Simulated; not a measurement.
# Simulated STM of Al(110)-(2x1)-O added row, part 3 of 3

Aim: Tersoff-Hamann images and vacuum spectra of Al(110)-(2x1)-O added row.

Plane-wave DFT, PBE-D3(BJ), built-in PAW (the session's first sound run).

So far, work function, upper face (eV): step 2 (relaxing the slab) 4.04; step 3 (images and spectra) 4.08.

### Step 4. Another functional: hamiltonian.xc = "lda"

This step: plane-wave DFT, LDA, built-in PAW; Tersoff-Hamann images, but for the change named below.

The geometry is kept and the functional is LDA; other changes against the main runs: but for the change named below files and no dispersion term, which doesn't act on the electrons.

The input, input.yaml:

```yaml
crystal:
  lattice:
    - [4.05, 0.0, 0.0]
    - [0.0, 5.7275649276, 0.0]
    - [0.0, 0.0, 22.8275649276]
  atoms:
    - { symbol: Al, position: [0.0, 0.0, 0.3723568426] }
    - { symbol: Al, position: [0.0, 0.5, 0.3723568426] }
    - { symbol: Al, position: [0.5, 0.25, 0.4350832541] }
    - { symbol: Al, position: [0.5, 0.75, 0.4350832541] }
    - { symbol: Al, position: [0.0, 0.0, 0.4933096197] }
    - { symbol: Al, position: [0.0, 0.5, 0.5000498335] }
    - { symbol: Al, position: [0.5, 0.2669795877, 0.5557107987] }
    - { symbol: Al, position: [0.5, 0.7330204123, 0.5557107987] }
    - { symbol: Al, position: [0.0, 0.0, 0.6211210949] }
    - { symbol: O, position: [0.5, 0.0, 0.6058090589] }
kpoints:
  mp_grid: { grid: [16, 10, 1] }
hamiltonian:
  xc: lda
scf:
  occupations: { method: fermi_dirac, width: 0.05 }
  convergence: { dr2_threshold: 1.0e-09 }
  n_extra_bands: 22
efield:
  axis: 3
  dipole_correction: true
  ramp_position: 0.97
  ramp_width: 0.06
output:
  band_densities: [{ e_range: [-1.0, 0] }, { e_range: [0, 1.0] }]
  write_potential: true
  write_density: true
  volumetric_format: npy
```

Started as:

```sh
$ dft run input.yaml --threads 2 --pin off --max-ram 3072MiB --backend cpu --events-out ev --progress --plain --runs-dir out
```

Numbers of over 12 decimals in the logs are rounded to 6 here.

Output:

```text
[...]
Crystal: 10 atoms, lattice volume = 529.523 Å³
Basis set: ecut = 420 eV, 10391 PW (Γ)
Bands: 39, of which v1, the nominal top of the filled ones, is band 17 counted from 1 (16 counted from 0)
Symmetry: 4 space group operations
[...]
k-points: 54 of 160
[...]
SCF iter   1: F=—  HF=-5168.254101 eV  |F-HF|=—  |Δ(HF+E_count)|=         —  Δρ=3.61e-3  dr2=1.15e-1  ethr=1.77e-3  p=-0.025 e·Å  D=-8.66e-3 V/Å  ΔV_dip=0.20 eV  dr2_dipole=4.48e-4  V_vac-E_F(+/−)=4.45/4.25 eV  ⟨swp⟩=8.1  Hψ=12362  notcnv=0  defer=444
[...]
SCF iter   9: F=-5168.234879 eV  HF=-5168.234879 eV  |F-HF|=9.19e-11  |Δ(HF+E_count)|=   2.12e-9  Δρ=1.23e-7  dr2=1.21e-10  ethr=3.03e-12  p=-0.001 e·Å  D=-1.85e-4 V/Å  ΔV_dip=0.00 eV  dr2_dipole=1.55e-11  V_vac-E_F(+/−)=4.22/4.22 eV  ⟨swp⟩=19.5  Hψ=14295  notcnv=0
SCF 1 converged in 9 iterations: F = -5168.234879 eV  dr2 = 1.21e-10
[...]
SCF converged after 9 iterations
Free energy (F): -5168.234879 eV
[...]
Internal energy: -5168.198942 eV  (E = F + TS)
E sigma→0 (E₀):  -5168.216910 eV
Entropy (-TS):   -0.035937 eV (-3.594 meV/atom)
Fermi energy:    -0.614083 eV
Dipole field:    D = -0.000182 V/Å  (p = -0.000532 e·Å, saw-weighted, corrected)
Work function:   Φ+ = 4.2244 eV   Φ− = 4.2203 eV
[...]
--- Band table (eV; the first three rows and the last of 54) ---
  k-point 0: bands = [... 13 lower, -1.5248, -1.0502, -0.3747, -0.3564, -0.0362, 1.1176, 1.1503, 1.3147, ... 18 higher]
  k-point 1: bands = [... 13 lower, -1.5694, -1.1997, -0.3603, -0.1627, 0.1185, 0.4927, 0.8808, 1.7329, ... 18 higher]
  k-point 2: bands = [... 13 lower, -1.5995, -1.1502, -0.4367, -0.0903, 0.0037, 0.4488, 0.6287, 1.3666, ... 18 higher]
  k-point 53: bands = [... 13 lower, -1.9248, -1.6803, -0.6537, -0.2475, 0.1797, 0.7274, 0.8433, 0.8485, ... 18 higher]
--- Band densities, each state counted as filled ---
  window                                       electrons  max residual (eV)  cut levels
  e_range: [-1, 0]                              4.237500             1.1e-5           0
  e_range: [0, 1]                               4.712500             1.1e-4           0
```

The job ended after 2 min (2 threads of Arm Neoverse N1, shared host; peak memory 1.5 GiB).

Numbers from this step:

```yaml
energy_at_zero_smearing: -5168.2169 eV
work_function_upper_face: 4.224 eV
dipole_along_the_normal: -5.32e-4 e·Å
decay_constant_at_minus_1_v: 1.225 Å⁻¹
decay_constant_at_plus_1_v: 0.9985 Å⁻¹
```

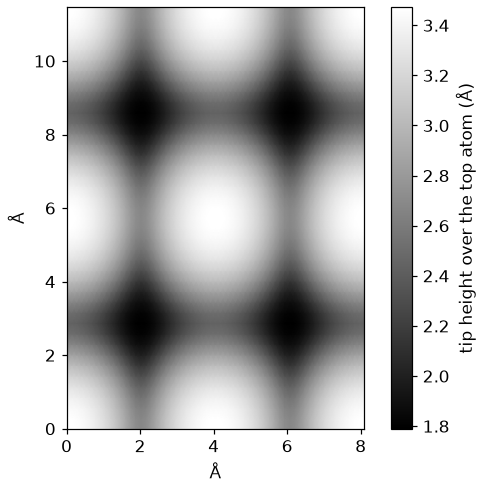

Tip height over the top atom over a1 and a2. Constant current at the density 2.863e-04 e/Å^3, sample bias -1 V. The cell is repeated, with its origin at the lower left corner.

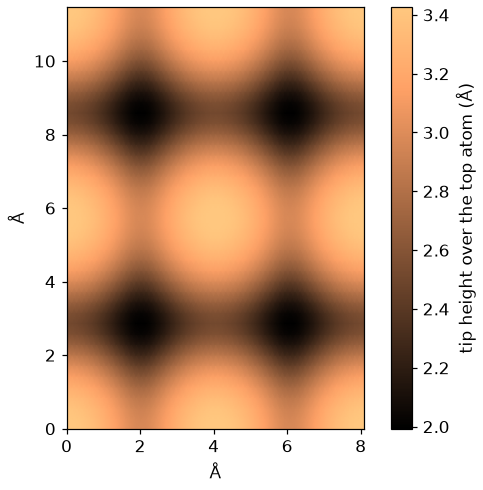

Tip height over the top atom over a1 and a2. Constant current at the density 4.726e-04 e/Å^3, sample bias +1 V. The cell is repeated, with its origin at the lower left corner.

The work function comes to 4.22 eV, +0.14 eV from the first level.

### Step 5. Another functional: hamiltonian.xc = "rpbe"

This step: plane-wave DFT, RPBE, built-in PAW; Tersoff-Hamann images, but for the change named below.

The geometry is kept and the functional is RPBE; other changes against the main runs: but for the change named below files and no dispersion term, which doesn't act on the electrons.

Changes to input.yaml since step 4:

```diff
@@ -19,3 +19,3 @@
 hamiltonian:
-  xc: lda
+  xc: rpbe
 scf:
```

Output:

```text
[...]
Crystal: 10 atoms, lattice volume = 529.523 Å³
Basis set: ecut = 420 eV, 10391 PW (Γ)
Bands: 39, of which v1, the nominal top of the filled ones, is band 17 counted from 1 (16 counted from 0)
Symmetry: 4 space group operations
[...]
k-points: 54 of 160
[...]
SCF iter   1: F=—  HF=-5430.803508 eV  |F-HF|=—  |Δ(HF+E_count)|=         —  Δρ=2.33e-3  dr2=4.15e-2  ethr=1.77e-3  p=-0.025 e·Å  D=-8.66e-3 V/Å  ΔV_dip=0.20 eV  dr2_dipole=1.17e-5  V_vac-E_F(+/−)=4.14/3.94 eV  ⟨swp⟩=8.2  Hψ=12154  notcnv=0  defer=470
[...]
SCF iter   9: F=-5430.802372 eV  HF=-5430.802372 eV  |F-HF|=1.36e-11  |Δ(HF+E_count)|=   2.25e-9  Δρ=1.14e-7  dr2=2.39e-10  ethr=3.03e-12  p=-0.005 e·Å  D=-1.72e-3 V/Å  ΔV_dip=0.04 eV  dr2_dipole=2.46e-11  V_vac-E_F(+/−)=4.03/3.99 eV  ⟨swp⟩=19.4  Hψ=13984  notcnv=0
SCF 1 converged in 9 iterations: F = -5430.802372 eV  dr2 = 2.39e-10
[...]
SCF converged after 9 iterations
Free energy (F): -5430.802372 eV
[...]
Internal energy: -5430.766897 eV  (E = F + TS)
E sigma→0 (E₀):  -5430.784634 eV
Entropy (-TS):   -0.035474 eV (-3.547 meV/atom)
Fermi energy:    -0.366813 eV
Dipole field:    D = -0.001714 V/Å  (p = -0.005015 e·Å, saw-weighted, corrected)
Work function:   Φ+ = 4.0262 eV   Φ− = 3.9870 eV
[...]
--- Band table (eV; the first three rows and the last of 54) ---
  k-point 0: bands = [... 13 lower, -1.2325, -0.7933, -0.1602, -0.1294, 0.1938, 1.3454, 1.4493, 1.5368, ... 18 higher]
  k-point 1: bands = [... 13 lower, -1.2867, -0.9453, -0.1457, 0.0682, 0.3612, 0.7118, 1.1601, 2.0366, ... 18 higher]
  k-point 2: bands = [... 13 lower, -1.3326, -0.8843, -0.2232, 0.1409, 0.2195, 0.6986, 0.9051, 1.6805, ... 18 higher]
  k-point 53: bands = [... 13 lower, -1.7180, -1.4734, -0.4204, 0.0486, 0.4233, 0.9659, 1.0878, 1.1008, ... 18 higher]
--- Band densities, each state counted as filled ---
  window                                       electrons  max residual (eV)  cut levels
  e_range: [-1, 0]                              4.150000             1.3e-5           0
  e_range: [0, 1]                               4.662500             4.7e-4           0
```

Elapsed: 2 min, on 2 threads; peak memory 1.5 GiB; 4 min of CPU time.

This step gave:

```yaml
energy_at_zero_smearing: -5430.7846 eV
work_function_upper_face: 4.026 eV
work_function_lower_face: 3.987 eV
dipole_along_the_normal: -0.005015 e·Å
decay_constant_at_minus_1_v: 1.180 Å⁻¹
decay_constant_at_plus_1_v: 0.9530 Å⁻¹
step_between_the_vacuum_levels: 0.03912 eV
```

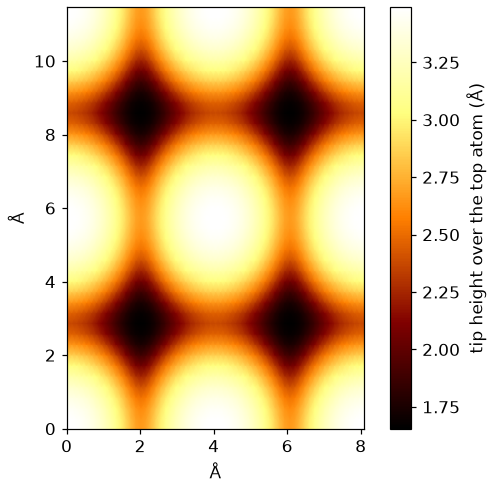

Tip height over the top atom over a1 and a2. Constant current at the density 3.224e-04 e/Å^3, sample bias -1 V. The cell is repeated, with its origin at the lower left corner.

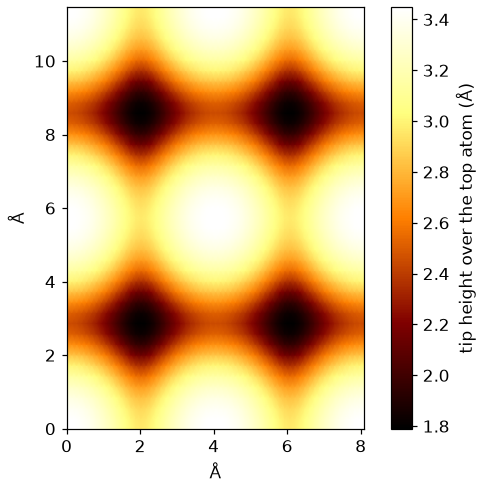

Tip height over the top atom over a1 and a2. Constant current at the density 5.468e-04 e/Å^3, sample bias +1 V. The cell is repeated, with its origin at the lower left corner.

The work function comes to 4.03 eV, -0.05 eV from the first level.

### Step 6. The same run with other settings

This step: plane-wave DFT, PBE-D3(BJ), built-in PAW; Tersoff-Hamann images.

A run with a changed input: it repeats the earlier run that gave the images with kpoints.mp_grid.grid from [16, 10, 1] to [4, 3, 1]; its output block differs too.

Changes to input.yaml since step 5:

```diff
@@ -17,5 +17,6 @@
 kpoints:
-  mp_grid: { grid: [16, 10, 1] }
+  mp_grid: { grid: [4, 3, 1] }
 hamiltonian:
-  xc: rpbe
+  xc: pbe
+  dispersion: d3bj
 scf:
```

Output:

```text
[...]
Crystal: 10 atoms, lattice volume = 529.523 Å³
Basis set: ecut = 420 eV, 10391 PW (Γ)
Bands: 39, of which v1, the nominal top of the filled ones, is band 17 counted from 1 (16 counted from 0)
Symmetry: 4 space group operations
[...]
k-points: 6 of 12
[...]
SCF iter   1: F=—  HF=-5404.536069 eV  |F-HF|=—  |Δ(HF+E_count)|=         —  Δρ=3.20e-3  dr2=3.77e-1  ethr=1.77e-3  p=-0.025 e·Å  D=-8.66e-3 V/Å  ΔV_dip=0.20 eV  dr2_dipole=2.06e-2  V_vac-E_F(+/−)=4.29/4.09 eV  ⟨swp⟩=8.3  Hψ=1382  notcnv=0  defer=38
[...]
SCF iter  10: F=-5404.498096 eV  HF=-5404.498096 eV  |F-HF|=2.79e-10  |Δ(HF+E_count)|=   2.90e-9  Δρ=1.46e-7  dr2=3.65e-10  ethr=3.03e-12  p=-0.004 e·Å  D=-1.48e-3 V/Å  ΔV_dip=0.03 eV  dr2_dipole=8.43e-11  V_vac-E_F(+/−)=4.07/4.04 eV  ⟨swp⟩=17.7  Hψ=1524  notcnv=0
SCF 1 converged in 10 iterations: F = -5404.498096 eV  dr2 = 3.65e-10
[...]
SCF converged after 10 iterations
Free energy (F): -5404.498096 eV
[...]
Internal energy: -5404.462369 eV  (E = F + TS)
E sigma→0 (E₀):  -5404.480233 eV
Entropy (-TS):   -0.035727 eV (-3.573 meV/atom)
Fermi energy:    -0.441689 eV
Dipole field:    D = -0.001484 V/Å  (p = -0.004343 e·Å, saw-weighted, corrected)
Work function:   Φ+ = 4.0714 eV   Φ− = 4.0376 eV
[...]
--- Band table (eV; the first three rows and the last of 6) ---
  k-point 0: bands = [... 13 lower, -1.2617, -0.8244, -0.2042, -0.1868, 0.1343, 1.3606, 1.3678, 1.5800, ... 18 higher]
  k-point 1: bands = [... 13 lower, -0.8002, -0.7608, -0.4755, -0.0841, 0.2633, 0.3729, 0.9575, 1.3916, ... 18 higher]
  k-point 2: bands = [... 13 lower, -1.8009, -1.6172, -1.3985, -0.7140, -0.0169, 0.4671, 0.7981, 0.9263, ... 18 higher]
  k-point 5: bands = [... 13 lower, -1.8790, -1.3955, -0.7551, -0.5855, -0.4315, 0.4014, 0.5384, 1.3609, ... 18 higher]
--- Band densities, each state counted as filled ---
  window                                       electrons  max residual (eV)  cut levels
  e_range: [-1, 0]                              4.833333             8.7e-6           0
  e_range: [0, 1]                               4.666667             3.9e-4           0
```

Wall time 13 s (2 threads); peak memory 0.62 GiB.

| quantity | this run | earlier run | difference |
| --- | --- | --- | --- |
| work function, upper face (eV) | 4.071 | 4.080 | -0.0084 |
| work function, lower face (eV) | 4.038 | 4.060 | -0.022 |
| dipole along the normal (e·Å) | -0.004343 | -0.002596 | -0.0017 |
| decay constant at -1 V (Å⁻¹) | 1.191 | 1.198 | -0.0067 |
| corrugation at -1 V, setpoint from 3 Å (Å) | 1.869 | 1.783 | 0.086 |
| decay constant at +1 V (Å⁻¹) | 0.9557 | 0.9697 | -0.014 |
| corrugation at +1 V, setpoint from 3 Å (Å) | 1.340 | 1.584 | -0.24 |

What moves beyond 0.01 in its unit (for the dipole 0.5 % and 5e-5 e·Å, for corrugations under 0.1 Å a tenth of their size): dipole along the normal (-0.00175 e·Å), corrugation at +1 V, setpoint from 3 Å (-0.244 Å), corrugation at -1 V, setpoint from 3 Å (+0.0862 Å), work function, lower face (-0.022 eV) and decay constant at +1 V (-0.0139 Å⁻¹).

The change shows in the results, which are not taken further.

### Step 7. The same run with other settings

Another changed input: it repeats the earlier run that gave the images with efield.dipole_correction from true to false and efield.amplitude to 0.1; its output block differs too.

Changes to input.yaml since step 6:

```diff
@@ -17,3 +17,3 @@
 kpoints:
-  mp_grid: { grid: [4, 3, 1] }
+  mp_grid: { grid: [16, 10, 1] }
 hamiltonian:
@@ -27,5 +27,6 @@
   axis: 3
-  dipole_correction: true
+  dipole_correction: false
   ramp_position: 0.97
   ramp_width: 0.06
+  amplitude: 0.1
 output:
```

Output:

```text
[...]
Crystal: 10 atoms, lattice volume = 529.523 Å³
Basis set: ecut = 420 eV, 10391 PW (Γ)
Bands: 39, of which v1, the nominal top of the filled ones, is band 17 counted from 1 (16 counted from 0)
Symmetry: 4 space group operations
[...]
k-points: 54 of 160
[...]
SCF iter   1: F=—  HF=-5404.580546 eV  |F-HF|=—  |Δ(HF+E_count)|=         —  Δρ=5.42e-3  dr2=3.18e0  ethr=1.77e-3  p=-0.025 e·Å  V_vac-E_F(+/−)=5.16/3.07 eV  ⟨swp⟩=8.3  Hψ=12478  notcnv=0  defer=411
[...]
SCF iter   9: F=-5404.461378 eV  HF=-5404.461378 eV  |F-HF|=4.91e-11  |Δ(HF+E_count)|=   4.18e-9  Δρ=8.69e-8  dr2=1.07e-10  ethr=3.03e-12  p=0.172 e·Å  V_vac-E_F(+/−)=5.03/3.07 eV  ⟨swp⟩=19.6  Hψ=13939  notcnv=0
SCF 1 converged in 9 iterations: F = -5404.461378 eV  dr2 = 1.07e-10
[...]
SCF converged after 9 iterations
Free energy (F): -5404.461378 eV
[...]
Internal energy: -5404.425215 eV  (E = F + TS)
E sigma→0 (E₀):  -5404.443296 eV
Entropy (-TS):   -0.036163 eV (-3.616 meV/atom)
Fermi energy:    -0.465069 eV
Dipole field:    D = 0.058919 V/Å  (p = 0.172417 e·Å, saw-weighted)
Work function:   not extracted (applied field tilts the vacuum); planar V_es + V_field profile in the machine report
[...]
--- Band table (eV; the first three rows and the last of 54) ---
  k-point 0: bands = [... 13 lower, -1.3540, -0.9006, -0.2442, -0.2212, 0.1157, 1.2579, 1.3241, 1.4508, ... 18 higher]
  k-point 1: bands = [... 13 lower, -1.4062, -1.0500, -0.2297, -0.0149, 0.2678, 0.6268, 1.0460, 1.8857, ... 18 higher]
  k-point 2: bands = [... 13 lower, -1.4464, -0.9919, -0.3065, 0.0583, 0.1352, 0.6020, 0.7949, 1.5537, ... 18 higher]
  k-point 53: bands = [... 13 lower, -1.8084, -1.5569, -0.4974, -0.0746, 0.3264, 0.8732, 0.9889, 1.0011, ... 18 higher]
--- Band densities, each state counted as filled ---
  window                                       electrons  max residual (eV)  cut levels
  e_range: [-1, 0]                              4.100000             7.9e-6           0
  e_range: [0, 1]                               4.737500             4.6e-4           0
```

Elapsed: 2.1 min, on 2 threads; peak memory 1.5 GiB; 4.1 min of CPU time.

| quantity | this run | earlier run | difference |
| --- | --- | --- | --- |
| dipole along the normal (e·Å) | 0.1724 | -0.002596 | 0.18 |
| decay constant at -1 V (Å⁻¹) | 1.258 | 1.198 | 0.060 |
| corrugation at -1 V, setpoint from 3 Å (Å) | 1.740 | 1.783 | -0.043 |
| decay constant at +1 V (Å⁻¹) | 1.044 | 0.9697 | 0.074 |
| corrugation at +1 V, setpoint from 3 Å (Å) | 1.533 | 1.584 | -0.051 |

The applied field differs between the two, so the dipoles differ in any case.

With the dipole correction off, the periodic images add a field of their own to the typed one.

Besides the dipole, what moves beyond 0.01 in its unit (for the dipole 0.5 % and 5e-5 e·Å, for corrugations under 0.1 Å a tenth of their size): decay constant at +1 V (+0.0741 Å⁻¹), decay constant at -1 V (+0.06 Å⁻¹), corrugation at +1 V, setpoint from 3 Å (-0.0509 Å) and corrugation at -1 V, setpoint from 3 Å (-0.0427 Å).

These numbers are not those of the isolated slab.

### Step 8. What came out

```json
{"work function": "4.08 eV", "filled states, sample bias -0.3 V, setpoint the mean density at 4.5 Å": "corrugation 1.2 Å, highest over Al", "filled states, sample bias -1 V, setpoint the mean density at 3 Å": "corrugation 1.8 Å, highest over Al", "filled states, sample bias -1 V, setpoint the mean density at 4.5 Å": "corrugation 1.1 Å, highest over Al", "filled states, sample bias -2 V, setpoint the mean density at 3 Å": "corrugation 1.5 Å, highest over Al", "filled states, sample bias -2 V, setpoint the mean density at 4.5 Å": "corrugation 0.93 Å, highest over Al", "empty states, sample bias +0.3 V, setpoint the mean density at 3 Å": "corrugation 1.5 Å, highest over Al", "empty states, sample bias +0.3 V, setpoint the mean density at 4.5 Å": "corrugation 1.0 Å, highest over Al", "empty states, sample bias +1 V, setpoint the mean density at 3 Å": "corrugation 1.6 Å, highest over Al", "empty states, sample bias +1 V, setpoint the mean density at 4.5 Å": "corrugation 0.72 Å, highest over Al", "empty states, sample bias +2 V, setpoint the mean density at 3 Å": "corrugation 1.3 Å, highest over Al", "empty states, sample bias +2 V, setpoint the mean density at 4.5 Å": "corrugation 0.67 Å, highest over Al"}
```

What this shows: The bright spots lie over Al in the filled states and over Al in the empty states, with corrugations from 0.67 to 1.8 Å. Between 3 and 5 Å the density falls as exp(−2κz) with κ from 0.93 to 1.20 Å⁻¹, so the current drops by a factor of 6.4 to 11 per ångström. The Tersoff-Hamann model takes an s-wave tip and leaves out forces between tip and sample. The in-plane cell was held at the value typed in, not relaxed.

[Logs are printed without paths, hosts, clocks, repeated set-up lines and the standing remarks that a program may print on its own settings, such as how far it seeks lower states.]

[Hosts, paths, dates, database ids (printed as entryN), source tags and the programs' standing remarks are cut or masked in the printed files.]
